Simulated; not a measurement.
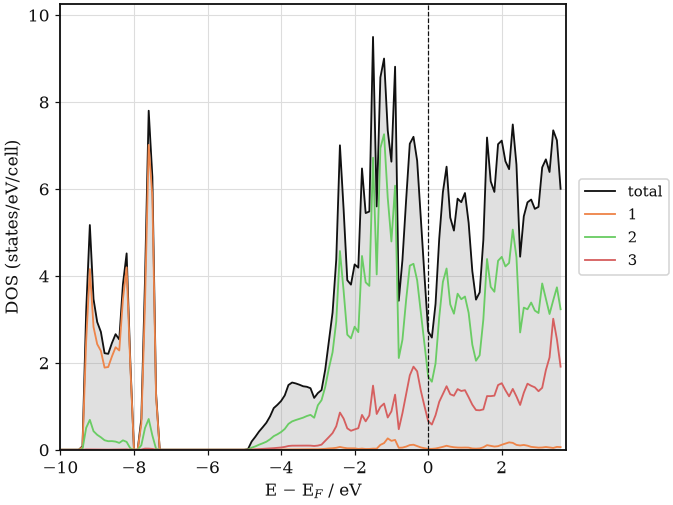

Density of states. Energies are counted from the Fermi level. The partial curves are projected on Löwdin-orthogonalised atomic shells.

System: HfNb3F, space group P4mm (No. 99), 5 atoms in the cell.

Computed with an electronic-structure code: DFT PBE, scalar-relativistic, plane waves, PAW, no spin polarisation, 8×8×6 k mesh, Gaussian smearing of 0.1 eV.

> The numbered curves are projections. Which is which? The candidates: F 2p, Hf 5d, Nb 4d.

1 is F 2p; 2 is Nb 4d; 3 is Hf 5d.

> What is the density of states at the Fermi level?

It is a metal. The density of states at the Fermi level isn't well fixed here: it changes fast, and within 0.3 eV it runs from 2.6 to 6.7 per eV and cell.

The structure is an invented one, so it need not be a known or stable phase. Spin-orbit coupling is left out, which matters for Hf.

Time and hardware: the PBE single point behind this (5 atoms in its input) needed 3.2 min on one thread of Intel Xeon Platinum 8259CL (Skylake/Cascade Lake), with a peak memory of 0.78 GiB. The host was shared, and the program was a development build.
